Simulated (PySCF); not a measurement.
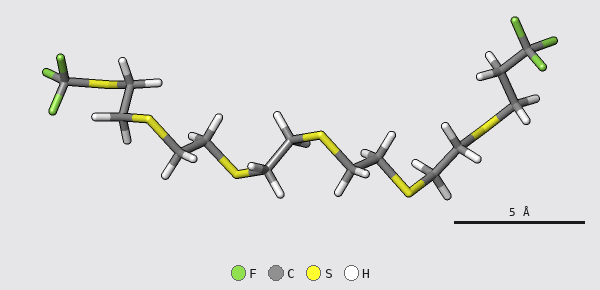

**Figure 1.** The input geometry (stick view, seen at a tilt). Bond lengths as drawn: C–C 1.51 to 1.52 Å, C–F 1.33 to 1.34 Å, C–H 1.09 Å and C–S 1.82 to 1.83 Å.

## Excited-state calculation, with input and output: C14H24F6S6

The run: excited-state calculation of C14H24F6S6. Method and program: TDA PBE0/6-31G*, vertical, gas phase, core orbitals frozen in the response, virtual orbitals cut by energy (PySCF 2.14.0).

The geometry comes from this level: GFN2-xTB.

The program's output:
```
start: PBE on a coarse grid of 44339 points
cycle   1  E = -3533.5457125232  dE =  2.901e+00  |g| = 1.419e+00  |ddm| = 7.025e+00
cycle   2  E = -3532.7181927692  dE =  8.275e-01  |g| = 2.626e+00  |ddm| = 2.874e+00
cycle   3  E = -3533.9305841913  dE = -1.212e+00  |g| = 2.212e-01  |ddm| = 1.808e+00
cycle   4  E = -3533.9427393879  dE = -1.216e-02  |g| = 8.005e-02  |ddm| = 3.880e-01
cycle   5  E = -3533.9440689223  dE = -1.330e-03  |g| = 3.230e-02  |ddm| = 1.142e-01
cycle   6  E = -3533.9443311734  dE = -2.623e-04  |g| = 6.787e-03  |ddm| = 4.552e-02
final grid: 187068 points
cycle   7  E = -3533.9781634468  dE = -1.228e-02  |g| = 1.109e-01  |ddm| = 4.904e-01
cycle   8  E = -3533.9760835387  dE =  2.080e-03  |g| = 1.524e-01  |ddm| = 1.972e-01
cycle   9  E = -3533.9807068549  dE = -4.623e-03  |g| = 6.382e-03  |ddm| = 1.163e-01
cycle  10  E = -3533.9807151713  dE = -8.316e-06  |g| = 2.145e-03  |ddm| = 7.550e-03
cycle  11  E = -3533.9807151687  dE =  2.537e-09  |g| = 1.004e-03  |ddm| = 2.974e-03
cycle  12  E = -3533.9807124850  dE =  2.684e-06  |g| = 1.539e-04  |ddm| = 1.181e-03
cycle  13  E = -3533.9807133657  dE = -8.807e-07  |g| = 5.814e-05  |ddm| = 2.291e-04
converged SCF energy = -3533.9807133657

Static polarisability (au): isotropic 258.633, principal 214.754 225.709 335.435

Singlet excitations
state   eV       nm        f      main configurations
  1   5.5926    221.7   0.00099   H-1->L+1 0.50, H-3->L+4 0.11, H->L+1 0.11
  2   5.6742    218.5   0.00026   H-3->L+1 0.26, H-1->L+4 0.23, H-1->L+3 0.17
  3   5.7473    215.7   0.01398   H-5->L 0.46, H->L 0.17, H-2->L 0.17
  4   5.7710    214.8   0.00597   H-2->L+2 0.18, H->L+2 0.18, H->L+3 0.15
  5   5.7867    214.3   0.01103   H->L+2 0.21, H-2->L+5 0.12, H-2->L+3 0.09
  6   5.8478    212.0   0.00155   H-2->L+2 0.17, H->L+5 0.17, H-4->L+2 0.15

Triplet excitations (Tamm-Dancoff, eV): 5.0270 5.0776
```

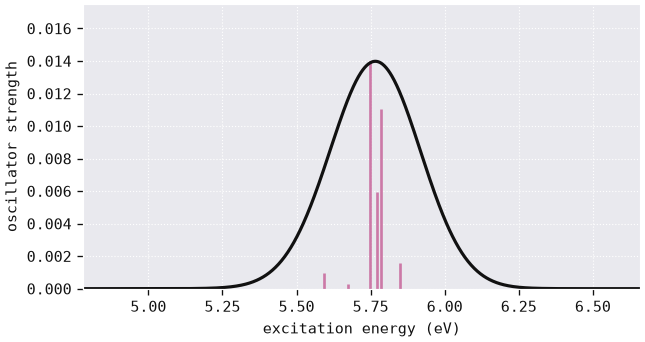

**Figure 2.** Computed excitations as sticks (degenerate states added up, dark ones marked on the axis), with a Gaussian envelope of 0.35 eV full width at half maximum, scaled to the tallest. Of the 6 states the lowest lies at 5.59 eV (f = 0.001); the strongest line is at 5.75 eV, or 216 nm (f = 0.014).

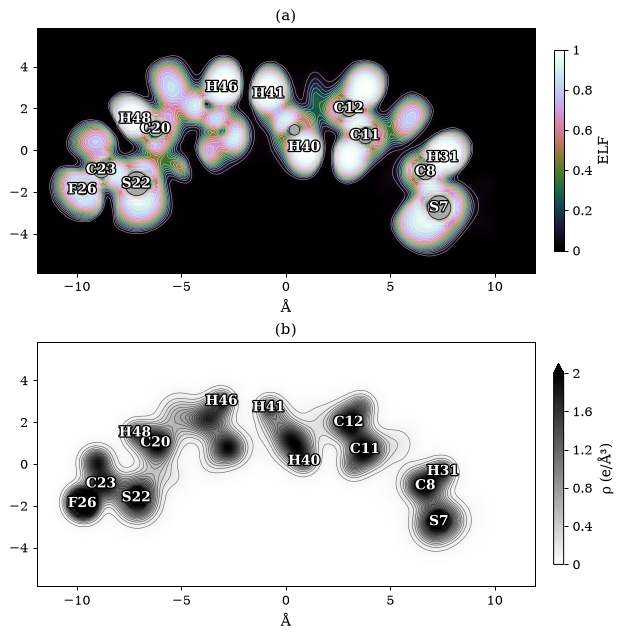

**Figure 3.** (a) ELF; (b) total electron density on the plane of atoms S7, C8 and H31. Grey discs, where drawn, cover atomic cores. Atoms in the plane: S, C, F and H. C–C (1.51 Å): ρ is about 1.7 e/Å³ halfway; the ELF peaks at about 0.95 between the atoms, which marks a shared electron pair. C–H (1.09 Å): ρ is about 2 e/Å³ halfway; the ELF climbs to about 1 towards the hydrogen, as it does in any bond to H; a covalent bond by its length.

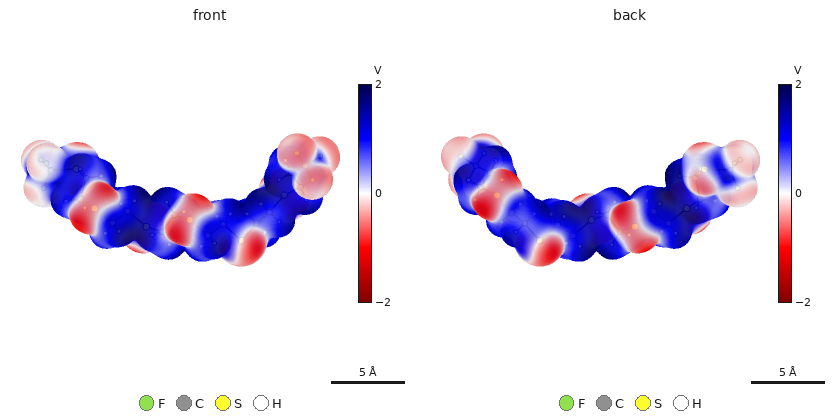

**Figure 4.** The molecular electrostatic potential painted on the density surface at 0.004 e/bohr³, seen at a tilt and from behind; the colour scale runs from red (negative) to blue (positive). A positive charge is drawn to the negative regions and a negative charge to the positive ones. Its dipole moment is 0.73 D.

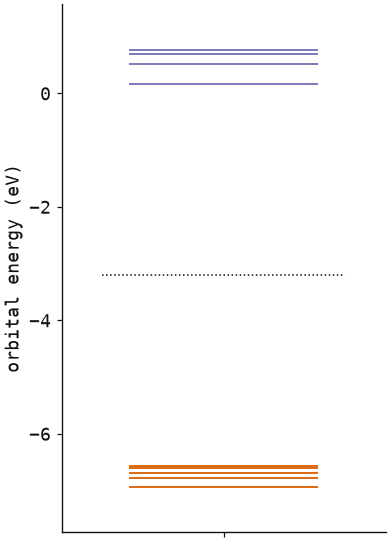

**Figure 5.** Orbital energies near the frontier; the dotted line parts filled from empty levels, and levels within 0.02 eV of each other stand side by side. Highest filled −6.56 eV, lowest empty 0.17 eV, 6.73 eV apart.

The run was set up as follows.

Input file:
```
{"job": {"kind": "uv", "basis": "6-31G*", "grid": 1, "kgrid": 0, "vcut": 1.5, "nstates": 6, "ntriplets": 2, "tda": true, "delta": [], "pop": true, "xc": "PBE0"}, "charge": 0, "multiplicity": 1}
F     -9.429340    -2.346868     1.767814
C     -8.500507    -1.398196     1.945637
F     -9.127462    -0.218857     1.812699
F     -8.107282    -1.478958     3.225028
C     -7.332569    -1.537535     0.988355
C     -7.798924    -1.431250    -0.459314
S     -6.426579    -1.670501    -1.632222
C     -5.589199    -0.048220    -1.463962
C     -4.519588     0.077122    -2.526283
S     -3.653424     1.676338    -2.411329
C     -2.551441     1.322760    -0.990102
C     -1.648800     2.512191    -0.754022
S     -0.547421     2.234419     0.671728
C      0.737140     1.174026    -0.074243
C      1.723444     1.985188    -0.885795
S      3.006461     0.921434    -1.627804
C      4.124373     0.671998    -0.205731
C      5.021447     1.872840    -0.001233
S      6.100611     1.701306     1.459335
C      7.259653     0.408232     0.888955
C      6.950827    -0.912349     1.563303
S      7.868518    -2.310949     0.819106
C      9.562408    -1.859561     1.324857
F      9.615397    -1.461056     2.596711
F     10.066240    -0.861342     0.590102
F     10.372222    -2.899715     1.187098
H     -6.863193    -2.506790     1.168350
H     -6.620915    -0.746822     1.233951
H     -8.514450    -2.221262    -0.687349
H     -8.256297    -0.461514    -0.658783
H     -6.339741     0.733777    -1.582490
H     -5.153181     0.005437    -0.465926
H     -3.781339    -0.720631    -2.444704
H     -4.961840     0.051407    -3.521061
H     -1.978325     0.427859    -1.238575
H     -3.162587     1.133473    -0.107442
H     -2.237970     3.392702    -0.501590
H     -1.044334     2.732245    -1.632400
H      1.225725     0.691967     0.771986
H      0.256346     0.411795    -0.685750
H      2.205998     2.746385    -0.274341
H      1.235655     2.467551    -1.732443
H      4.701354    -0.216015    -0.462590
H      3.523226     0.469697     0.680015
H      5.648841     2.051045    -0.874482
H      4.436467     2.769794     0.201695
H      7.173904     0.331108    -0.193859
H      8.257736     0.759127     1.147049
H      7.169112    -0.883727     2.630495
H      5.906890    -1.192644     1.425686
```

The first line tells a small driver script what to run in PySCF; the rest is the geometry in Å.

Launched with:
```bash
OMP_NUM_THREADS=2 python <driver script> task.json out
```

Key numbers:

| quantity | value |
| --- | --- |
| outcome | converged |
| total energy | −3533.980713 hartree |
| HOMO | −6.56 eV |
| LUMO | 0.17 eV |
| dipole moment | 0.73 D |
| mean polarisability | 258.63 a.u. |
| lowest singlet excitation | 5.59 eV |
| hardware | 2 CPU threads, shared host |
| wall time | 1.8 min (CPU time 3.3 min) |
| peak memory | 1.3 GiB |

Hardware: 2 threads of Arm Neoverse N1. The machine was shared with other jobs.
